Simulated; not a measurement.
# LaNbS2: relaxing cell and atoms, part 2 of 2

Wanted: the geometry at rest of LaNbS2 (a structure type of another compound, with these elements put in), relaxing cell and atoms, and its electronic structure there.

DFT, PBEsol, spin-orbit coupling, plane waves, PAW. Relaxing cell and atoms. Earlier steps stand in the parts before.

## 4. More of the same log

Output, continued:

```text
SCF iter   8: F=-12438.103392 eV  HF=-12438.103392 eV  |F-HF|=1.04e-7  |Δ(HF+E_count)|=   6.47e-7  S|Δr|=    0.00e0  Δρ=2.15e-5  dr2=3.50e-8  dr2_m=8.34e-8  ethr=1.11e-9  |M|=4.07e-3 ∫|m|=4.14e-3 μB  |m|>n=0.0e0 m-floor=0.0e0 τ_xc=2.4e-8 mc-row=0.0e0  β_m=0.98  ⟨swp⟩=12.0  Hψ=12532  notcnv=0
iter 9 did not close the SCF: its close was put off for a magnetic moment that had not settled (scf_convergence_deferred on its scf_iter line)
SCF iter   9: F=-12438.103392 eV  HF=-12438.103392 eV  |F-HF|=3.38e-8  |Δ(HF+E_count)|=   3.87e-7  S|Δr|=    0.00e0  Δρ=1.17e-5  dr2=1.84e-8  dr2_m=2.47e-8  ethr=9.71e-11  |M|=2.41e-3 ∫|m|=2.45e-3 μB  |m|>n=0.0e0 m-floor=0.0e0 τ_xc=8.4e-9 mc-row=0.0e0  β_m=0.99  ⟨swp⟩=7.1  Hψ=11512  notcnv=0
iter 10 did not close the SCF: its close was put off for a magnetic moment that had not settled (scf_convergence_deferred on its scf_iter line)
SCF iter  10: F=-12438.103392 eV  HF=-12438.103392 eV  |F-HF|=7.79e-9  |Δ(HF+E_count)|=   1.76e-7  S|Δr|=    0.00e0  Δρ=4.70e-6  dr2=5.49e-9  dr2_m=3.98e-9  ethr=5.10e-11  |M|=1.04e-3 ∫|m|=1.06e-3 μB  |m|>n=0.0e0 m-floor=0.0e0 τ_xc=1.6e-9 mc-row=0.0e0  β_m=1.00  ⟨swp⟩=6.9  Hψ=11176  notcnv=0
iter 11 did not close the SCF: its close was put off for a magnetic moment that had not settled (scf_convergence_deferred on its scf_iter line)
SCF iter  11: F=-12438.103393 eV  HF=-12438.103393 eV  |F-HF|=9.24e-10  |Δ(HF+E_count)|=   4.07e-8  S|Δr|=    0.00e0  Δρ=1.35e-6  dr2=5.52e-10  dr2_m=3.28e-10  ethr=1.52e-11  |M|=2.86e-4 ∫|m|=2.95e-4 μB  |m|>n=0.0e0 m-floor=0.0e0 τ_xc=1.3e-10 mc-row=0.0e0  β_m=1.00  ⟨swp⟩=6.5  Hψ=10700  notcnv=0
SCF iter  12: F=-12438.103393 eV  HF=-12438.103393 eV  |F-HF|=1.04e-10  |Δ(HF+E_count)|=   3.75e-9  S|Δr|=    0.00e0  Δρ=5.41e-7  dr2=7.20e-11  dr2_m=5.28e-11  ethr=1.53e-12  |M|=8.75e-5 ∫|m|=9.35e-5 μB  |m|>n=0.0e0 m-floor=0.0e0 τ_xc=1.4e-11 mc-row=0.0e0  ⟨swp⟩=5.9  Hψ=9925  notcnv=0
the starting moments were not kept: the SCF closed with an absolute magnetisation of 9.3e-5 μB, where they sum to 1 μB in size (1 site). That is at most 0.1 of that sum. Measured as dr2_m measures the in/out step, that magnetisation stands 5.2e-10 eV from none, at or under the dr2_threshold of 4.0e-7 eV: it is no larger than a step whose dr2_m would equal this threshold.
SCF 3 converged in 12 iterations: F = -12438.103393 eV  dr2 = 7.20e-11
relax step   3: F+E_penalty+E_count = -12438.10339251 eV  Δ(F+E_penalty+E_count) = -3.008e-1 eV  max|allowed force component| = 4.628e-1 eV/Å  Δτ_max = 0.0983 Å  P = +0.902 GPa  Ω = 78.552 Å³  energy of the carried Pulay correction = +4.945e-5 eV  (12 SCF iters, dr2 threshold 4.00e-7 eV, accepted)
[... 25 lines left out ...]
relax step   4: F+E_penalty+E_count = -12438.26947567 eV  Δ(F+E_penalty+E_count) = -1.661e-1 eV  max|allowed force component| = 3.338e-1 eV/Å  Δτ_max = 0.0187 Å  P = -1.123 GPa  Ω = 78.597 Å³  energy of the carried Pulay correction = +4.670e-5 eV  (11 SCF iters, dr2 threshold 4.00e-7 eV, accepted)
[... 21 lines left out ...]
relax step   5: F+E_penalty+E_count = -12438.36928295 eV  Δ(F+E_penalty+E_count) = -9.981e-2 eV  max|allowed force component| = 7.490e-2 eV/Å  Δτ_max = 0.0292 Å  P = -0.375 GPa  Ω = 76.414 Å³  energy of the carried Pulay correction = +1.814e-4 eV  (9 SCF iters, dr2 threshold 4.00e-7 eV, accepted)
[... 14 lines left out ...]
relax step   6: F+E_penalty+E_count = -12438.36999695 eV  Δ(F+E_penalty+E_count) = -7.140e-4 eV  max|allowed force component| = 1.325e-2 eV/Å  Δτ_max = 0.0026 Å  P = +0.160 GPa  Ω = 76.220 Å³  energy of the carried Pulay correction = +1.936e-4 eV  (6 SCF iters, dr2 threshold 4.00e-7 eV, accepted)
[... 12 lines left out ...]
relax step   7: F+E_penalty+E_count = -12438.37009727 eV  Δ(F+E_penalty+E_count) = -1.003e-4 eV  max|allowed force component| = 1.306e-3 eV/Å  Δτ_max = 0.0014 Å  P = +0.011 GPa  Ω = 76.301 Å³  energy of the carried Pulay correction = +1.885e-4 eV  (5 SCF iters, dr2 threshold 2.07e-7 eV, accepted)
[... 14 lines left out ...]
relax step   8: F+E_penalty+E_count = -12438.37531100 eV  Δ(F+E_penalty+E_count) = -5.214e-3 eV  max|allowed force component| = 9.773e-4 eV/Å  Δτ_max = 0.0000 Å  P = +0.130 GPa  Ω = 76.301 Å³  stress off target by 3.45e-1 GPa  SCF on the basis re-selected at this cell (its energy is not comparable with the rows above)  (6 SCF iters)
[... 16 lines left out ...]
relax step   9: F+E_penalty+E_count = -12438.37546412 eV  Δ(F+E_penalty+E_count) = -1.531e-4 eV  max|allowed force component| = 5.571e-4 eV/Å  Δτ_max = 0.0003 Å  P = -0.002 GPa  Ω = 76.346 Å³  energy of the carried Pulay correction = -3.728e-6 eV  (6 SCF iters, dr2 threshold 2.98e-7 eV, accepted)
Projection manifold: j_resolved (fully-relativistic pseudo-atomic orbitals)
iter 1 solved again at ethr=1.42e-7 eV; its pass at ethr=3.10e-3 eV (dr2=5.10e-5 eV) is discarded
SCF iter   1: F=—  HF=-12438.375469 eV  |F-HF|=—  |Δ(HF+E_count)|=         —  Δρ=5.36e-6  dr2=8.47e-10  dr2_m=2.53e-12  ethr=1.42e-7  |M|=1.24e-6 ∫|m|=3.37e-6 μB  |m|>n=0.0e0 m-floor=0.0e0 τ_xc=1.2e-13 mc-row=0.0e0  β_m=0.30  ⟨swp⟩=4.6  Hψ=12538  notcnv=0
eigensolver tolerance schedule: the retry pair's looser diagonalisation over-reported the residual by 60187.91 of it (diagonalisation noise at an unbounded share of the residual, at the tolerance the schedule requests for it); recorded, not acted on — ethr = c·dr2/N_el stays at c = 1.0e-1
preconditioner: auto → Kerker (q_TF=auto, 2.407 Å⁻¹)  [metal: Δε(μ)=0.027 eV  Ē_g=9.508 eV  σ=0.122 eV  W_gap=0.18  n_scr=22 (ndim 8)  ℏωp=21.7 eV  f_vac=0.000  D(μ)=2.27/eV (n_scr^D=22)]
spin=Noncollinear: Kerker preconditioning applied to the charge; magnetization (m_x, m_y, m_z) channels mix plain (no charge-response kernel on spin).
SCF iter   2: F=—  HF=-12438.375468 eV  |F-HF|=—  |Δ(HF+E_count)|=   6.00e-7  S|Δr|=    0.00e0  Δρ=3.76e-6  dr2=4.75e-10  dr2_m=1.37e-12  ethr=2.35e-12  |M|=1.75e-6 ∫|m|=3.02e-6 μB  |m|>n=0.0e0 m-floor=0.0e0 τ_xc=1.1e-13 mc-row=0.0e0  β_m=0.48  ⟨swp⟩=3.9  Hψ=4823  notcnv=0
SCF iter   3: F=-12438.375468 eV  HF=-12438.375468 eV  |F-HF|=2.48e-9  |Δ(HF+E_count)|=   6.04e-9  S|Δr|=    0.00e0  Δρ=2.03e-6  dr2=1.27e-10  dr2_m=6.48e-13  ethr=1.00e-12  |M|=1.43e-6 ∫|m|=2.31e-6 μB  |m|>n=0.0e0 m-floor=0.0e0 τ_xc=1.0e-14 mc-row=0.0e0  ⟨swp⟩=6.6  Hψ=8201  notcnv=0
the starting moments were not kept: the SCF closed with an absolute magnetisation of 2.3e-6 μB, where they sum to 1 μB in size (1 site). That is at most 0.1 of that sum. Measured as dr2_m measures the in/out step, that magnetisation stands 3.5e-13 eV from none, at or under the dr2_threshold of 2.0e-10 eV: it is no larger than a step whose dr2_m would equal this threshold.
SCF 10 converged in 3 iterations: F = -12438.375468 eV  dr2 = 1.27e-10
relax step  10: F+E_penalty+E_count = -12438.37546839 eV  Δ(F+E_penalty+E_count) = -4.274e-6 eV  max|allowed force component| = 5.574e-4 eV/Å  Δτ_max = 0.0000 Å  P = -0.002 GPa  Ω = 76.346 Å³  stress off target by 2.70e-2 GPa  SCF on the basis re-selected at this cell (its energy is not comparable with the rows above)  (3 SCF iters)
basis re-selected at this cell: Δ(F+E_penalty+E_count) = -4.274e-6 eV, ΔP = +0.000 GPa vs the last step (what re-selecting the basis moved, of the pressure what is left beyond the Pulay correction that the steps carried, after the strain that the cell walked since its last selection, with what the two solves' SCF thresholds leave and, on support functions, any second-order correction that the steps lacked; it is no measure of the basis error at this ecutwfc). This SCF's stress stands 2.70e-2 GPa from its target on what of the cell is left free (relax.cell.stress_tol is 5.00e-2 GPa) and its largest allowed force component is 5.57e-4 eV/Å (relax.f_tol is 3.00e-2 eV/Å): within both
SCF converged after 3 iterations
Stability not checked: this state was not tested for a lower state beside it, because cold or Methfessel-Paxton smearing, or corrected tetrahedra, fill the levels in a way that the test cannot read (fill_not_monotonic; see scf.lower_state_search)
Magnetization: |M| = 0.0000 μB,  M = (-0.0000, -0.0000, +0.0000) μB
Absolute magnetization: 0.0000 μB (∫|m|, with the PAW one-centre terms)
  site 0: m = (+0.0000, +0.0000, -0.0000) μB, |m| = 0.0000 μB  (R = 1.04 Å)
  site 1: m = (-0.0000, -0.0000, -0.0000) μB, |m| = 0.0000 μB  (R = 1.04 Å)
  site 2: m = (-0.0000, -0.0000, +0.0000) μB, |m| = 0.0000 μB  (R = 1.04 Å)
  site 3: m = (-0.0000, -0.0000, +0.0000) μB, |m| = 0.0000 μB  (R = 1.21 Å)
Free energy (F): -12438.375468 eV
Harris-Foulkes:  -12438.375468 eV  (|F-HF|=2.48e-9)
Internal energy: -12438.373131 eV  (E = F + TS)
E sigma→0 (E₀):  -12438.374884 eV
Entropy (-TS):   -0.002337 eV (-0.584 meV/atom)
Fermi energy:    14.088067 eV
--- Per-component energies (eV) ---
  E_band       = -72.733340
  E_kinetic    = 808.727403
  E_local      = -1371.022443  (includes V_loc(G=0)·N_el)
  E_nonlocal   = 274.538931
  E_hartree    = 469.383293
  E_xc         = -509.211060
  E_vxc        = -540.139817  (∫ρ·V_xc dr)
  E_paw        = -9520.742589  (= ΣΔE_a)
  E_vpaw       = -183.603998  (= ΣTr[D̂ρ^β])
  E_aug_tail   = 0.000010  (compensation charges beyond the density's cutoff)
  E_ewald      = -2590.530778
  E_core_change = 0.484102  (= ΣΔE_core)
  E_smearing   = -0.002337  (= −TS)
  E_closure    = 0.000000  (closes the sum)
  Σ components = -12438.375468   (vs F -12438.375468, Δ=0.00e0)
--- Forces (eV/Å), atoms counted from 1 ---
  atom   1  Nb     0.00000000     0.00000000     0.00000000
  atom   2  S      0.00000000    -0.00000102    -0.00055742
  atom   3  S     -0.00000000     0.00000102     0.00055742
  atom   4  La     0.00000000     0.00000000     0.00000000
  max |Σ_I F_I| component: 2.12e-22 eV/Å
--- Stress (GPa, compression-positive) ---
       -0.015911      -0.000000       0.000000
       -0.000000      -0.015848      -0.000014
        0.000000      -0.000014       0.027029
  P = ⅓ Tr σ = -0.0016 GPa (-0.016 kbar)
--- Band table (eV; the first three rows and the last of 34) ---
  k-point 0: bands = ["-41.5281", "-41.5281", "-19.0498", "-19.0498", "-18.3954", "-18.3954", "-16.9695", "-16.9695", "-16.8924", "-16.8924", "-3.7987", "-3.7987", "-1.6050", "-1.6050", "-0.8375", "-0.8375", "-0.2788", "-0.2788", "1.3763", "1.3763", "7.3204", "7.3204", "9.7916", "9.7916", "9.8052", "9.8052", "10.9695", "10.9695", "11.9567", "11.9567", "12.0221", "12.0221", "12.1030", "12.1030", "13.6092", "13.6092", "13.6331", "13.6331", "14.8666", "14.8666", "14.9398", "14.9398", "15.3836", "15.3836"]
  k-point 1: bands = ["-41.5281", "-41.5281", "-19.0507", "-19.0507", "-18.3953", "-18.3953", "-16.9678", "-16.9678", "-16.8924", "-16.8924", "-3.8520", "-3.8520", "-1.7163", "-1.7163", "-0.2806", "-0.2806", "-0.2791", "-0.2791", "0.8461", "0.8461", "7.9393", "7.9393", "9.8623", "9.8623", "9.8794", "9.8794", "10.0183", "10.0183", "11.7700", "11.7700", "11.8364", "11.8364", "12.7737", "12.7737", "13.6850", "13.6850", "13.6959", "13.6959", "14.1790", "14.1790", "15.3767", "15.3767", "15.4391", "15.4391"]
  k-point 2: bands = ["-41.5223", "-41.5223", "-19.0693", "-19.0692", "-18.3118", "-18.3118", "-16.9816", "-16.9816", "-16.9317", "-16.9317", "-3.7789", "-3.7789", "-1.8728", "-1.8728", "-0.8653", "-0.8653", "-0.2201", "-0.2201", "1.1854", "1.1854", "7.8486", "7.8486", "9.3292", "9.3292", "9.8518", "9.8518", "10.2280", "10.2280", "10.4615", "10.4615", "11.4526", "11.4526", "12.5510", "12.5510", "13.7981", "13.7981", "14.3181", "14.3181", "14.7433", "14.7433", "15.3282", "15.3282", "15.7200", "15.7200"]
  k-point 33: bands = ["-41.5051", "-41.5051", "-19.1312", "-19.1312", "-18.0475", "-18.0475", "-17.0903", "-17.0903", "-16.9671", "-16.9671", "-4.1284", "-4.1284", "-2.1378", "-2.1378", "-1.4181", "-1.4181", "0.5614", "0.5614", "0.8394", "0.8394", "7.6648", "7.6648", "8.4067", "8.4067", "8.7809", "8.7809", "9.3730", "9.3730", "9.8076", "9.8076", "10.1389", "10.1389", "13.1046", "13.1046", "13.6974", "13.6974", "14.9241", "14.9241", "15.4980", "15.4980", "15.8506", "15.8506", "16.0086", "16.0086"]
--- Relaxed structure (8 steps of the walk, 8 accepted, 2 SCFs on fresh bases) ---
  F+E_penalty+E_count = -12438.37546839 eV   max|allowed force component| = 5.574e-4 eV/Å   (the final SCF, on the basis selected at the relaxed cell)
  cell:  # Å, volume = 76.3461 Å³
    - [3.45431107433437, 2.6252218963204015e-7, -3.549359262867806e-23]
    - [-1.7271557645179194, 2.9915190294506, 1.2846051458481456e-7]
    - [-1.885156627653622e-14, 2.4805207539798437e-7, 7.388117204171987]
  atoms:
    - { symbol: Nb, position: [5.793585734213537e-22, 1.1587170076090527e-21, -1.365499724240647e-19] }
    - { symbol: S, position: [0.333333433928007, 0.6666668678560143, 0.2106864924811181] }
    - { symbol: S, position: [0.6666665660719929, 0.3333331321439857, 0.7893135075188821] }
    - { symbol: La, position: [5.823351512373315e-22, 1.1580528575742387e-21, 0.5000000000000001] }
--- Löwdin populations: 4 sites ---
  site symbol       q [e]
     0     Nb     12.7513
     1      S      6.0092
     2      S      6.0092
     3     La     11.0395
  spilling = 0.005297 (of n_electrons = 36.000000)
--- Bader charges: 4 sites ---
  site symbol  charge [e]  shift [e]  m_x [muB]  m_y [muB]  m_z [muB]
     0     Nb      1.4216     0.0017     0.0000     0.0000     0.0000
     1      S     -1.2118     0.0008     0.0000     0.0000     0.0000
     2      S     -1.2118     0.0008     0.0000     0.0000     0.0000
     3     La      1.0020     0.0000     0.0000     0.0000     0.0000
  estimated error of the sums over rays = 8.6e-4 e
```

It took 10 min on 2 threads, shared host; peak memory 0.88 GiB.

The steps of the relaxation:

```csv
step,energy from step 1 (eV/cell),largest force component (eV/Å),pressure (GPa),volume (Å³)
1,0.0000,3.3813,4.64,79.37
2,-0.9131,0.9475,-1.43,81.16
3,-1.2139,0.4628,0.90,78.55
4,-1.3799,0.3338,-1.12,78.60
5,-1.4798,0.0749,-0.37,76.41
6,-1.4805,0.0132,0.16,76.22
7,-1.4806,0.0013,0.01,76.30
8,-1.4858,0.0010,0.13,76.30
9,-1.4859,0.0006,0.00,76.35
10,-1.4859,0.0006,0.00,76.35
```

Step 1 is the start. Steps 8, 10 repeat the geometry before on a plane-wave basis chosen anew for that cell, so the energy can jump there without any move; the table keeps such jumps.

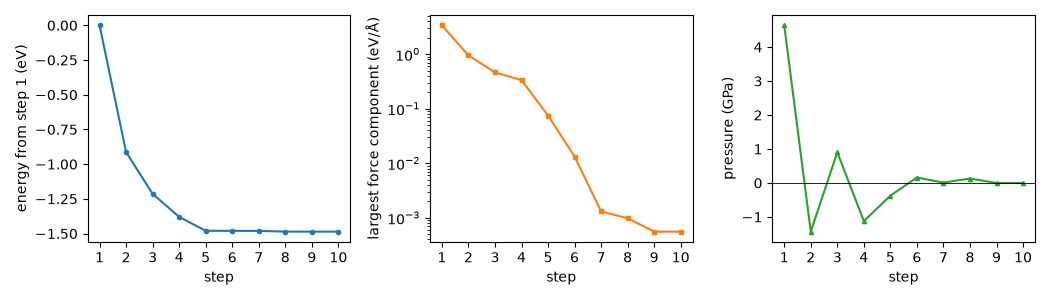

How energy and force, and the pressure, went from step to step.

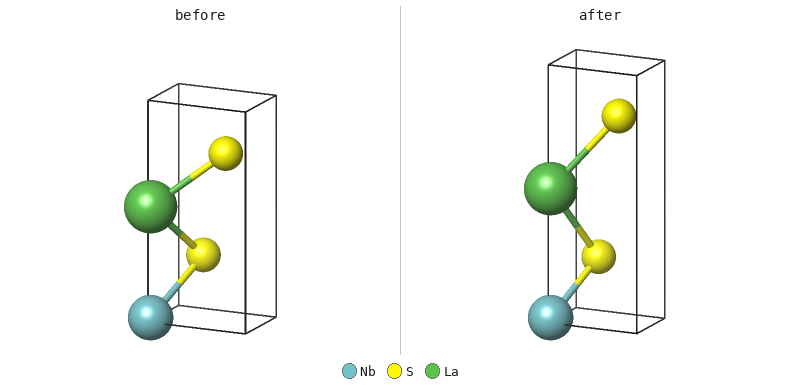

Before and after, at one scale. Each atom of the cell is drawn once.

| input's cell | before | after | change |
| --- | --- | --- | --- |
| a (Å) | 3.798 | 3.454 | -9.1 % |
| b (Å) | 3.798 | 3.454 | -9.1 % |
| c (Å) | 6.352 | 7.388 | +16.3 % |
| volume (Å³/atom) | 19.84 | 19.09 | -3.8 % |

The largest move, 0.29 Å, apart from the change of the cell, is shared by several atoms, S3 among them.

## 5. Density of states

States per cell by energy window, from dos.tsv and pdos.tsv (Gaussian smearing of 0.1 eV; eV from the Fermi level):

```csv
from,to,total,La d,Nb d,S p
-4.5,-4.0,2.70,0.14,0.59,1.81
-4.0,-3.5,1.56,0.08,0.19,1.17
-3.5,-3.0,0.79,0.05,0.06,0.64
-3.0,-2.5,0.49,0.02,0.06,0.40
-2.5,-2.0,0.18,0.03,0.05,0.09
-2.0,-1.5,0.47,0.10,0.28,0.05
-1.5,-1.0,0.80,0.23,0.40,0.08
-1.0,-0.5,1.09,0.33,0.55,0.12
-0.5,0.0,1.53,0.66,0.59,0.11
0.0,0.5,1.00,0.26,0.53,0.09
0.5,1.0,1.68,0.42,0.79,0.14
```

The bands computed are complete only to about 1.3 eV above the Fermi level.

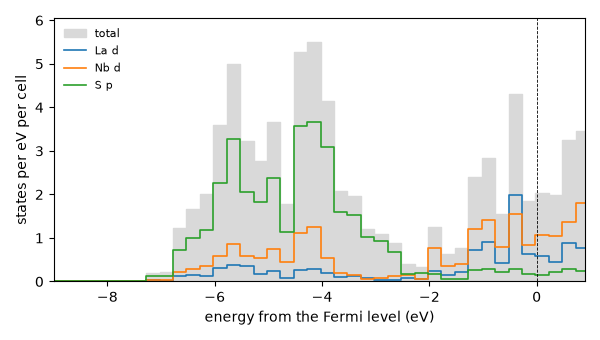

Total and projected density of states, in bins of 0.25 eV.

## 6. How the electrons are shared

Gathered by element (positive charge: electrons given up): Löwdin charges also hold the electrons that the projection spills.

```csv
element,atoms,Bader charge (e),Bader volume (Å³),Löwdin charge (e)
Nb,1,+1.42,13.9,+0.25
S,2,-1.21,20.1,-0.01
La,1,+1.00,22.2,-0.04
```

Löwdin charges rest on a small set of atomic orbitals that misses 0.5 % of the electrons, so they need not add up to the cell's charge and can differ from Bader's even in sign.

## 7. Real-space fields

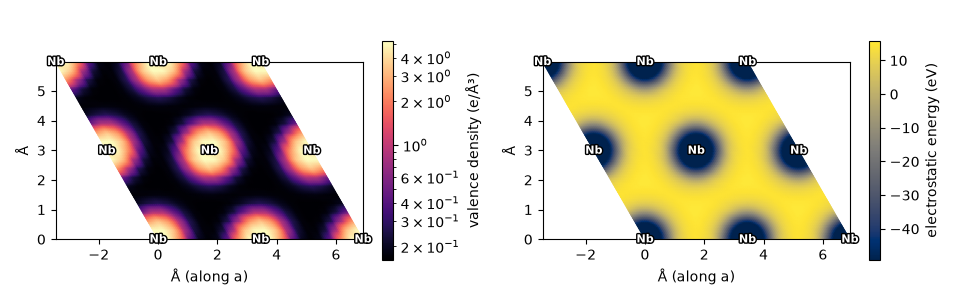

Valence density (left, log scale) and electrostatic energy of an electron (right) in the plane spanned by a and b at height 0.000 along c (axes of the input's cell); atoms within 0.2 Å are lettered, 2×2 cells. Near the nuclei they are pseudo-fields. The potential's zero is the program's own, and its deepest part is clipped.

Along short contacts, where the density is least:

```csv
contact,length (Å),minimum at (fraction),density (e/Å³)
S2–La4,2.923,0.50,0.240
```

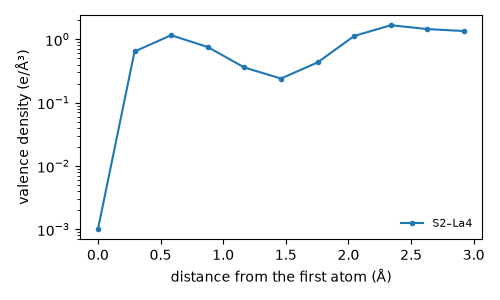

Smooth valence density along the contacts, at tenths of each length.

## 8. Outcome

The summary covers parts 1 to 2.

| quantity | value |
| --- | --- |
| moves | 7 |
| energy gained | 370.2 meV/atom |
| largest move | 0.29 Å (S) |
| space group (0.01 Å), before / after | P-3m1 / P-3m1 |
| cell | a = 3.454 Å, b = 3.454 Å, c = 7.388 Å, α = 90.00°, β = 90.00°, γ = 120.00° |
| volume | 19.09 Å³/atom (-3.8 %) |
| pressure at the end | 0.00 GPa |
| character | metal |
| density of states, mean within 0.25 eV of the Fermi level | 1.9 per eV per cell |
| Bader charges | Nb +1.42, S -1.21, La +1.00 e |
| moments | none |

What this shows: The volume shrank by 3.8 %, and the largest move of an atom is 0.29 Å apart from the change of the cell; the energy fell by 370.2 meV per atom. The shape changed more than that tells: the edges moved by -9, -9, +16 %. The run held to 4 symmetry operations, so a lower structure without them is not ruled out. Bands cross the Fermi level: a metal; within 0.25 eV of the Fermi level the density of states averages 1.9 per eV per cell, mostly Nb d (50 %) and La d (28 %). No moment forms. Nb loses most charge (+1.42 e on average) and S gains most (-1.21 e).

Caveats: the k mesh is coarse for a cell without a gap.
